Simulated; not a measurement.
C$_{5}$H$_{8}$OSi

The calculation's input:

```
crystal:
  periodic: [false, false, false]
  atoms:
    - {symbol: C, position_ang: [-0.785230, 0.571381, -3.016974]}
    - {symbol: C, position_ang: [0.052325, 0.750479, -1.982007]}
    - {symbol: C, position_ang: [0.387660, -0.258392, -0.964294]}
    - {symbol: C, position_ang: [1.256066, 0.107582, 0.008121]}
    - {symbol: C, position_ang: [1.725849, -0.764305, 1.131636]}
    - {symbol: O, position_ang: [0.699585, 1.942028, -1.770341]}
    - {symbol: Si, position_ang: [1.693782, 1.885684, -0.392011]}
    - {symbol: H, position_ang: [-0.976130, 1.377686, -3.726242]}
    - {symbol: H, position_ang: [-1.282734, -0.388797, -3.154527]}
    - {symbol: H, position_ang: [-0.070283, -1.251162, -1.030590]}
    - {symbol: H, position_ang: [1.473782, -0.323575, 2.111879]}
    - {symbol: H, position_ang: [2.823749, -0.878517, 1.116944]}
    - {symbol: H, position_ang: [1.279315, -1.770124, 1.086806]}
    - {symbol: H, position_ang: [3.117632, 2.141694, -0.749427]}
    - {symbol: H, position_ang: [1.272573, 2.902665, 0.612476]}
basis:
  gaussian:
    orbitals: def2-SVPD
hamiltonian:
  xc: {name: PBE0}
output: {forces: true, orbitals: {seedname: orbitals}}
```

Run with:

```sh
dft run input.yaml --threads 4 --pin off --max-ram 7830MiB --events-out events.jsonl --progress --plain --runs-dir runs
```

Geometry: B3LYP-D3(BJ)/def2-SVP.

Theory: isolated molecule in a Gaussian basis; Kohn-Sham density functional theory, functional PBE0.

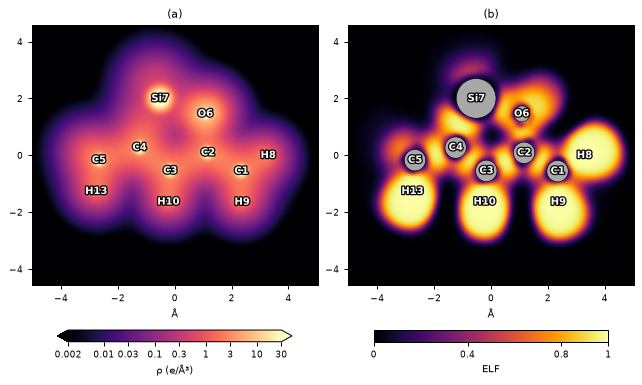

Figure 1. (a) total electron density; (b) ELF on the plane of atoms C1, C2 and O6. Grey discs cover the atomic cores in the ELF map.

Read the bonding off the picture.

Answer.
- The section cuts through C, O, Si and H sites.
- C–C (1.34 Å): ρ at the midpoint is about 2.3 e/Å³; the ELF peaks at about 0.95 between the atoms; a short, multiple covalent bond.
- C–O (1.37 Å): ρ at the midpoint is about 2.2 e/Å³, with its minimum of 1.9 e/Å³ about 0.5 Å from C; the ELF peaks at about 0.90 between the atoms (a polar covalent bond).
- Si–O (1.70 Å): ρ is about 1 e/Å³ halfway; the ELF peaks at about 0.90 between the atoms (a shared but strongly polarised pair).
- C–Si (1.87 Å): ρ at the midpoint is about 0.96 e/Å³; the ELF peaks at about 0.95 between the atoms, as expected for a shared electron pair.
- C–H (1.09 Å): the density is about 1.9 e/Å³ at the midpoint; the ELF climbs to about 1 towards the hydrogen, as it does in any bond to H: an ordinary covalent bond to hydrogen.
- The ELF also peaks beside O6, away from the bonds: lone-pair regions.

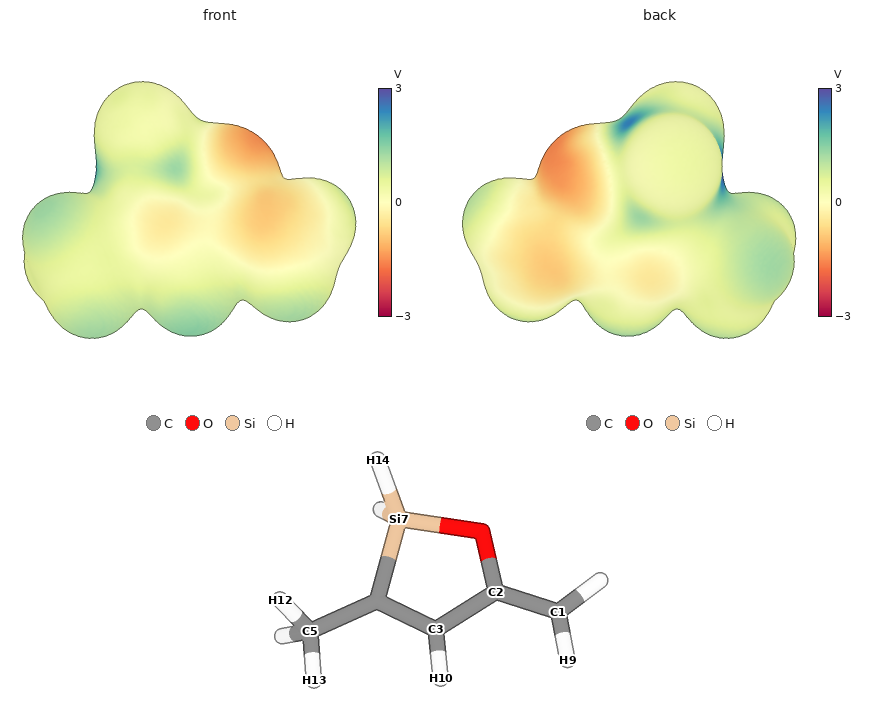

Figure 2. The electrostatic potential painted on the density surface at 0.004 e/bohr³, seen from the front and from behind; red is negative and blue positive. The bare structure is drawn below in the same view.

Where is the surface potential most negative and most positive?

Answer. The most negative region (about −1.5 V) lies over O6, the most positive (about +2.7 V) over Si7. O6 is a likely acceptor of a hydrogen bond.

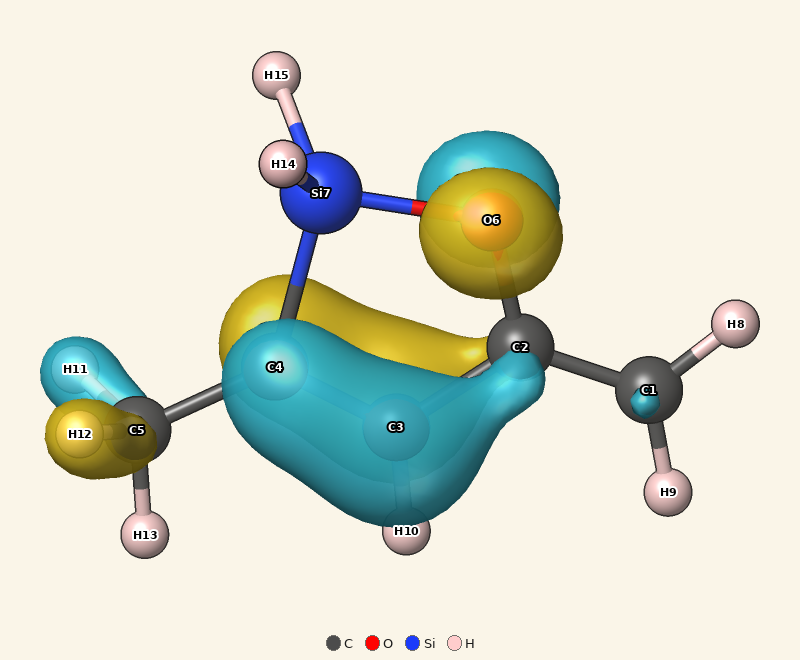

Figure 3. The HOMO−1 at ±0.15 Å⁻³ᐟ² (yellow and cyan are the two phases), seen at an oblique angle.

Describe this orbital and give its energy.

Answer. Its weight (Hirshfeld) is mainly on C3 (about 30 %), O6 (about 25 %), C4 (about 20 %) and C2 (about 5 %). Its energy is −8.21 eV.

The run behind this (15 atoms in its input) took 1.8 s (wall time) on 4 threads of AMD EPYC 9R45 (Zen 5). The host was shared, and the program was a development build.
